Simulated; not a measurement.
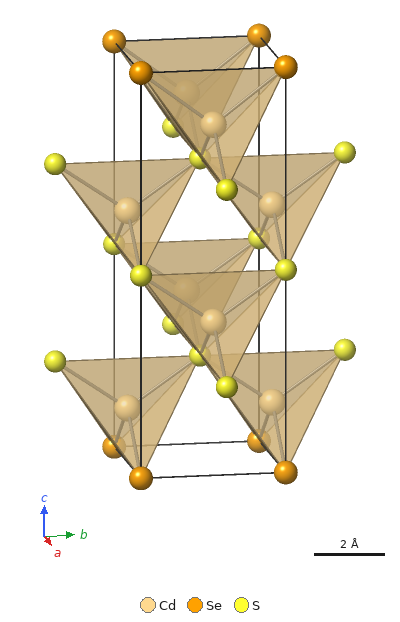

*The structure (polyhedral view of the cell of the calculation, seen slightly off an axis; polyhedra are completed across the faces of the cell). An atom can appear more than once, as a periodic image.*

# Cd₄SeS₃: single-point calculation

- system: Cd₄SeS₃ (P-4m2, 8 atoms in the cell)
- method: DFT, r2SCAN, plane waves, PAW, no spin polarisation

The structure was made by a generator, so it may or may not be a known phase.

Log
```
Engine: dft, aarch64-unknown-linux-gnu
Pseudopotentials: kind: paw
Pseudopotential: Cd, paw, valence charge 20, recommended cutoff 500 eV (meta_gga), Cd.paw
Pseudopotential: Se, paw, valence charge 16, recommended cutoff 500 eV (meta_gga), Se.paw
Pseudopotential: S, paw, valence charge 6, recommended cutoff 500 eV (meta_gga), S.paw
Functional definition: r2SCAN
  parameter k0 = 0.174
  parameter k1 = 0.065
  parameter a1 = 4.9479
  exchange = r2scan_x(k0 = k0, k1 = k1, a1 = a1)
  correlation = r2scan_c
Crystal: 8 atoms, lattice volume = 215.225 Å³
Basis set: ecut = 500 eV, 5435 PW (Γ), exchange–correlation on 64×64×180 points (8 copies of the dense FFT grid, shifted against one another)
Bands: 69, of which v1, the nominal top of the filled ones, is band 57 counted from 1 (56 counted from 0)
Symmetry: 8 space group operations
Space group: P-4m2 (ITA 115), of the structure as read, at distance tolerance 6.0e-5 Å
k-points: 30 of 144 (time reversal used)
Non-local potential: Cd, projectors of the file, l = 0: 3, l = 1: 2, l = 2: 2, l = 3: 1
Non-local potential: Se, projectors of the file, l = 0: 2, l = 1: 2, l = 2: 3, l = 3: 1
Non-local potential: S, projectors of the file, l = 0: 2, l = 1: 2, l = 2: 2
PAW form: soft (Blöchl's): semilocal exchange-correlation on the pseudo side does not see the compensation charge
PAW frozen core: Cd, regenerated for the run's functional (the file was generated under x = pbe(κ = 0.804, μ = 0.2195149727645171), c = pbe(β = 0.06672455060314922))
PAW frozen core: Se, regenerated for the run's functional (the file was generated under x = pbe(κ = 0.804, μ = 0.2195149727645171), c = pbe(β = 0.06672455060314922))
PAW frozen core: S, regenerated for the run's functional (the file was generated under x = pbe(κ = 0.804, μ = 0.2195149727645171), c = pbe(β = 0.06672455060314922))
PAW one-centre angular grid: Cd, 590 points (default); XC on 160 Gauss nodes
PAW one-centre angular grid: Se, 590 points (default); XC on 160 Gauss nodes
PAW one-centre angular grid: S, 302 points (default); XC on 160 Gauss nodes
Initial density: superposition of atomic densities (neutral atoms: chi_scale 0, normalization atom), corrected by the library's trained network
Initial wavefunctions: pseudopotential atomic-orbital guess
Functional: x = r2scan, c = r2scan; τ floored in thin density (d = 2e-4 eV/Å³)
SCF iter   1: F=—  HF=-41274.571013 eV  |F-HF|=—  |Δ(HF+E_count)|=         —  Δρ=5.71e-3  dr2=4.03e-2  dr2_τ=6.13e-2  ethr=1.77e-3  ⟨swp⟩=6.6  Hψ=7610  notcnv=0  defer=21
preconditioner: auto → Resta (q_TF=auto, 2.454 Å⁻¹)  ε∞=4.1  [insulator: Δε(μ)=1.293 eV  Ē_g=12.121 eV  σ=0.025 eV  W_gap=1.00  n_scr=56 (ndim 8)  ℏωp=21.5 eV  f_vac=0.164  D(μ)=0.00/eV (n_scr^D=0)  ε∞_Penn≈4.1]
SCF iter   2: F=—  HF=-41274.605519 eV  |F-HF|=—  |Δ(HF+E_count)|=   3.45e-2  S|Δr|=    0.00e0  Δρ=3.21e-3  dr2=1.03e-2  dr2_τ=1.92e-3  ethr=3.54e-5  ⟨swp⟩=2.9  Hψ=3893  notcnv=0  defer=167
SCF iter   3: F=—  HF=-41274.609638 eV  |F-HF|=—  |Δ(HF+E_count)|=   4.12e-3  S|Δr|=    0.00e0  Δρ=8.15e-4  dr2=1.16e-3  dr2_τ=7.90e-5  ethr=9.08e-6  ⟨swp⟩=2.4  Hψ=2915  notcnv=0  defer=77
automatic band count: iteration 3 solves 66 bands in place of 69: the levels show a gap, and the empty bands left out lie too high to hold charge; the band table lists the bands solved (type scf.n_extra_bands for more)
SCF iter   4: F=—  HF=-41274.609986 eV  |F-HF|=—  |Δ(HF+E_count)|=   3.47e-4  S|Δr|=    0.00e0  Δρ=1.73e-4  dr2=7.24e-5  dr2_τ=6.54e-6  ethr=1.02e-6  ⟨swp⟩=2.0  Hψ=3133  notcnv=0  defer=77
SCF iter   5: F=—  HF=-41274.610161 eV  |F-HF|=—  |Δ(HF+E_count)|=   1.75e-4  S|Δr|=    0.00e0  Δρ=7.60e-5  dr2=1.86e-5  dr2_τ=3.57e-7  ethr=6.35e-8  ⟨swp⟩=2.0  Hψ=3133  notcnv=0  defer=77
SCF iter   6: F=—  HF=-41274.610169 eV  |F-HF|=—  |Δ(HF+E_count)|=   8.29e-6  S|Δr|=    0.00e0  Δρ=2.84e-5  dr2=1.76e-6  dr2_τ=7.68e-8  ethr=1.63e-8  ⟨swp⟩=2.1  Hψ=2910  notcnv=0  defer=77
SCF iter   7: F=—  HF=-41274.610169 eV  |F-HF|=—  |Δ(HF+E_count)|=   2.89e-7  S|Δr|=    0.00e0  Δρ=7.87e-6  dr2=1.70e-7  dr2_τ=7.03e-9  ethr=1.55e-9  ⟨swp⟩=2.0  Hψ=3482  notcnv=0  defer=77
SCF iter   8: F=-41274.610169 eV  HF=-41274.610169 eV  |F-HF|=2.66e-9  |Δ(HF+E_count)|=   1.06e-7  S|Δr|=    0.00e0  Δρ=1.55e-6  dr2=5.36e-9  dr2_τ=4.63e-10  ethr=8.77e-11  ⟨swp⟩=9.3  Hψ=7577  notcnv=0
SCF 1 converged in 8 iterations: F = -41274.610169 eV  dr2 = 5.36e-9
  greatest PAW one-centre occupation: 1.002 electrons in one spin orbital (limit 2), on the Cd atom at site 3 (counted from 0), in its partial waves of l = 1
SCF converged after 8 iterations
Stability not checked: this state was not tested for a lower state beside it, because cold or Methfessel-Paxton smearing, or corrected tetrahedra, fill the levels in a way that the test cannot read (fill_not_monotonic; see scf.lower_state_search)
Free energy (F): -41274.610169 eV
Harris-Foulkes:  -41274.610169 eV  (|F-HF|=2.66e-9)
Internal energy: -41274.610169 eV  (E = F + TS)
E sigma→0 (E₀):  -41274.610169 eV
Fermi energy:    6.831772 eV
Step filling:    the computed levels leave a gap of 1.2934 eV = 51.7 smearing widths at the electron count; against every level under it full and every level over it empty, smearing changes F+E_penalty+E_count by -7.77e-297 meV and its σ→0 estimate by -2.17e-292 meV
--- Per-component energies (eV) ---
  E_band       = -2593.842839
  E_kinetic    = 2456.666270
  E_local      = -19121.989098  (includes V_loc(G=0)·N_el)
  E_nonlocal   = -371.068179
  E_hartree    = 8890.205984
  E_xc         = -1044.818570
  E_vxc        = -1369.934887  (∫ρ·V_xc dr)
  E_paw        = -20179.525723  (= ΣΔE_a)
  E_vpaw       = -2055.600222  (= ΣTr[D̂ρ^β])
  E_aug_tail   = -0.000186  (compensation charges beyond the density's cutoff)
  E_vtau       = 87.669134  (kinetic-family band-sum trace: ∫τ·v_τ [+ j·A + Jᵃ·Aᵃ] dr)
  E_ewald      = -11899.727515
  E_core_change = -4.353153  (= ΣΔE_core)
  E_smearing   = 0.000000  (= −TS)
  E_closure    = -0.000000  (closes the sum)
  Σ components = -41274.610169   (vs F -41274.610169, Δ=0.00e0)
--- Forces (eV/Å), atoms counted from 1 ---
  atom   1  Cd     0.00000000     0.00000000     0.00003651
  atom   2  Cd    -0.00000000     0.00000000     0.01210096
  atom   3  Cd    -0.00000000     0.00000000    -0.01210096
  atom   4  Cd    -0.00000000     0.00000000    -0.00003651
  atom   5  Se     0.00000000     0.00000000     0.00000000
  atom   6  S      0.00000000     0.00000000    -0.00033912
  atom   7  S      0.00000000     0.00000000     0.00000000
  atom   8  S      0.00000000     0.00000000     0.00033912
  max |Σ_I F_I| component: 3.25e-19 eV/Å
--- Stress (GPa, compression-positive) ---
       -1.432364       0.000000      -0.000000
        0.000000      -1.432364       0.000000
       -0.000000       0.000000      -1.412884
  P = ⅓ Tr σ = -1.4259 GPa (-14.259 kbar)
--- Band table (eV; the first three rows and the last of 30) ---
  k-point 0: bands = ["-97.9728", "-97.9728", "-97.9691", "-97.9691", "-58.1469", "-58.1469", "-58.1376", "-58.1374", "-58.1306", "-58.1305", "-58.1293", "-58.1293", "-58.1290", "-58.1290", "-58.1252", "-58.1252", "-40.8855", "-40.8849", "-40.8849", "-40.8695", "-40.8655", "-6.4892", "-6.2460", "-6.2327", "-5.9979", "-1.7799", "-1.7799", "-1.7731", "-1.6517", "-1.6517", "-1.6243", "-1.6243", "-1.6046", "-1.6003", "-1.5515", "-1.4812", "-1.4812", "-1.3903", "-1.3663", "-1.3579", "-1.3525", "-1.3365", "-1.3251", "-1.2927", "-0.9613", "2.3535", "3.8508", "3.8715", "4.3263", "4.3263", "5.0347", "5.0347", "5.2979", "5.2979", "6.1129", "6.1672", "6.1672", "7.4607", "9.8810", "9.9121", "10.0006", "10.6212", "11.1820", "11.2933", "13.0452", "13.0452"]
  k-point 1: bands = ["-97.9729", "-97.9729", "-97.9691", "-97.9691", "-58.1469", "-58.1469", "-58.1376", "-58.1374", "-58.1306", "-58.1305", "-58.1293", "-58.1293", "-58.1290", "-58.1290", "-58.1252", "-58.1252", "-40.8855", "-40.8849", "-40.8849", "-40.8695", "-40.8655", "-6.4710", "-6.3330", "-6.1459", "-6.0159", "-1.7718", "-1.7718", "-1.7619", "-1.6913", "-1.6913", "-1.6666", "-1.5802", "-1.5802", "-1.5776", "-1.5392", "-1.4939", "-1.4939", "-1.3893", "-1.3651", "-1.3640", "-1.3446", "-1.3173", "-1.2947", "-1.2858", "-1.0147", "2.4765", "3.2957", "4.3728", "4.3728", "4.4797", "4.8433", "4.8433", "5.5074", "5.5074", "5.7578", "6.1003", "6.1003", "7.8513", "9.3122", "9.9974", "10.2443", "10.6242", "10.8844", "11.7564", "12.8308", "13.1567"]
  k-point 2: bands = ["-97.9729", "-97.9728", "-97.9691", "-97.9691", "-58.1469", "-58.1469", "-58.1376", "-58.1374", "-58.1306", "-58.1305", "-58.1293", "-58.1293", "-58.1290", "-58.1290", "-58.1252", "-58.1252", "-40.8855", "-40.8849", "-40.8849", "-40.8695", "-40.8655", "-6.4317", "-6.3987", "-6.0721", "-6.0632", "-1.7582", "-1.7582", "-1.7343", "-1.7197", "-1.7197", "-1.7174", "-1.5735", "-1.5361", "-1.5361", "-1.5346", "-1.5233", "-1.5233", "-1.3848", "-1.3694", "-1.3597", "-1.3521", "-1.3112", "-1.2977", "-1.1750", "-1.1195", "2.7745", "2.8544", "4.4485", "4.4485", "4.6888", "4.6888", "5.1115", "5.1448", "5.6902", "5.6902", "5.9942", "5.9942", "8.5462", "8.5976", "10.1036", "10.2259", "10.6197", "10.8033", "12.3172", "12.3357", "13.4328"]
  k-point 29: bands = ["-97.9728", "-97.9728", "-97.9691", "-97.9691", "-58.1471", "-58.1471", "-58.1375", "-58.1375", "-58.1306", "-58.1306", "-58.1296", "-58.1294", "-58.1292", "-58.1291", "-58.1254", "-58.1253", "-40.8854", "-40.8849", "-40.8849", "-40.8693", "-40.8656", "-6.0178", "-6.0103", "-6.0099", "-5.9530", "-1.5801", "-1.5801", "-1.5563", "-1.5563", "-1.5560", "-1.5178", "-1.5160", "-1.5001", "-1.4563", "-1.4563", "-1.4434", "-1.4434", "-1.3193", "-1.3193", "-1.3132", "-1.3132", "-0.9388", "-0.8993", "-0.8936", "-0.8740", "2.2893", "2.2893", "2.4575", "2.4575", "4.1122", "4.1197", "4.1722", "4.1722", "4.1731", "4.2681", "4.2681", "4.4142", "10.4610", "10.6706", "10.6929", "10.7395", "11.0308", "11.0308", "11.2559", "11.2559", "14.9309"]
```

This output came from the following input.

The input
```yaml
crystal:
  lattice:
    - [4.2418401, 0.0, 0.0]
    - [0.0, 4.2418401, 0.0]
    - [0.0, 0.0, 11.9614623]
  atoms:
    - { symbol: Cd, position: [0.5, 0.0, 0.621612] }
    - { symbol: Cd, position: [0.0, 0.5, 0.865571] }
    - { symbol: Cd, position: [0.5, 0.0, 0.134429] }
    - { symbol: Cd, position: [0.0, 0.5, 0.378388] }
    - { symbol: Se, position: [0.0, 0.0, 0.0] }
    - { symbol: S, position: [0.5, 0.5, 0.256563] }
    - { symbol: S, position: [0.0, 0.0, 0.5] }
    - { symbol: S, position: [0.5, 0.5, 0.743437] }
basis:
  ecutwfc: 500
  xc_grid: 2
kpoints:
  mp_grid: { grid: [6, 6, 4] }
hamiltonian:
  xc: r2scan
scf:
  occupations: { method: cold, width: 0.025 }
output:
  forces: true
  eigenvalues: true
  stress: true
```

Launched with:
```bash
dft run input.yaml --threads 4 --pin off --max-ram 8192MiB --backend cpu --events-out ev --progress --plain --runs-dir out
```

Results in brief

| quantity | value |
| --- | --- |
| outcome | converged |
| space group (tolerance 0.01 Å) | P-4m2 (115) |
| electrons treated | 114 |
| free energy | −41274.6102 eV |
| Fermi energy | 6.832 eV |
| gap on the k-point mesh | 1.29 eV |
| pressure | −1.43 GPa |
| largest force (length of the vector) | 0.012 eV/Å |
| hardware | 4 threads of Arm Neoverse V2, 24 GiB of memory available, shared host |
| wall time | 15 s (CPU time 58 s) |
| peak memory | 0.91 GiB |

Remarks

Settings chosen away from the usual ones: basis.xc_grid set to 2; scf.occupations.method set to cold (from gaussian); scf.occupations.width set to 0.025 (from 0.02).
